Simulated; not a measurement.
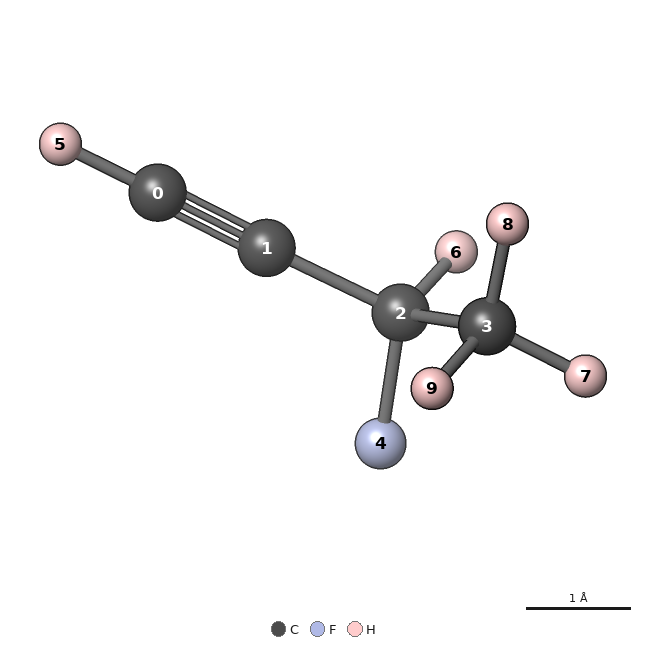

Starting geometry of the run. Atoms are numbered from 0, in the order of the input.

The calculation was set up as follows.

```yaml
crystal:
  periodic: [false, false, false]
  atoms:
    - {symbol: C, position_ang: [-1.549007, 1.663751, -0.194152]}
    - {symbol: C, position_ang: [-0.599212, 0.940606, -0.307956]}
    - {symbol: C, position_ang: [0.557685, 0.060529, -0.411225]}
    - {symbol: C, position_ang: [0.499427, -1.094912, 0.562662]}
    - {symbol: F, position_ang: [0.642065, -0.443008, -1.703641]}
    - {symbol: H, position_ang: [-2.393373, 2.305594, -0.102536]}
    - {symbol: H, position_ang: [1.467203, 0.650289, -0.248875]}
    - {symbol: H, position_ang: [1.381356, -1.724472, 0.436815]}
    - {symbol: H, position_ang: [0.473795, -0.719343, 1.586812]}
    - {symbol: H, position_ang: [-0.396838, -1.690133, 0.384998]}
basis:
  gaussian: {orbitals: def2-SVP}
hamiltonian: {xc: {name: r2SCAN}}
md: {timestep: 1 fs, n_steps: 50, ensemble: nve, temperature: 500, initial_velocities: maxwell_boltzmann, seed: 27}
```

It was started with:

```sh
dft run in.yaml --threads 2 --pin off --events-out ev --progress --plain --max-ram 4352MiB
```

Result (its end):

```
mean field -6934.83055757 eV, -254.8503223935 hartree, gradient 2.8e-5 eV, S^2 0.000000; 1 other end points of the search recorded, 0 dependent functions left out
the calculation of the forces begins
reference -6934.83056619 eV, -254.8503227104 hartree; 19, 19 occupied and 76, 76 virtual orbitals, 1070 factors
md step    50: t =    50.00 fs  T =   257.4 K  F+E_penalty+E_count = -6934.83055757 eV  E_kin = 0.266168 eV  conserved = -6934.56438996 eV  (29 SCF iters)
Total energy: -6934.83056619 eV, -254.8503227104 hartree
Atom 0 at    -1.554600     1.632042    -0.245823 Å, force     2.144471    -1.371799     0.000587 eV/Å
Atom 1 at    -0.541676     0.961583    -0.272084 Å, force    -1.527556     1.137410    -0.027644 eV/Å
Atom 2 at     0.568704     0.091306    -0.383864 Å, force     1.316438    -0.319000    -0.012316 eV/Å
Atom 3 at     0.493694    -1.103897     0.530653 Å, force     1.431221     0.656825     1.611216 eV/Å
Atom 4 at     0.601960    -0.441936    -1.674626 Å, force     0.135658     0.155557    -0.312393 eV/Å
Atom 5 at    -2.411661     2.187933    -0.271426 Å, force    -2.027794     1.387452     0.052444 eV/Å
Atom 6 at     1.537625     0.664844    -0.232071 Å, force    -0.691561    -0.496281    -0.076576 eV/Å
Atom 7 at     1.339313    -1.706814     0.159885 Å, force    -0.106644    -0.390767     0.669873 eV/Å
Atom 8 at     0.563332    -0.830436     1.642051 Å, force     0.363172    -0.242317    -1.358561 eV/Å
Atom 9 at    -0.422502    -1.645585     0.455546 Å, force    -1.037404    -0.517079    -0.546630 eV/Å
Dipole moment:    -0.007372     0.051649     0.334629 e Å
```

Self-consistency was reached.

Cost: the run behind this (10 atoms in its input) took 2.4 min on 2 threads of Arm Neoverse V1. The host was shared, and the program was a development build.
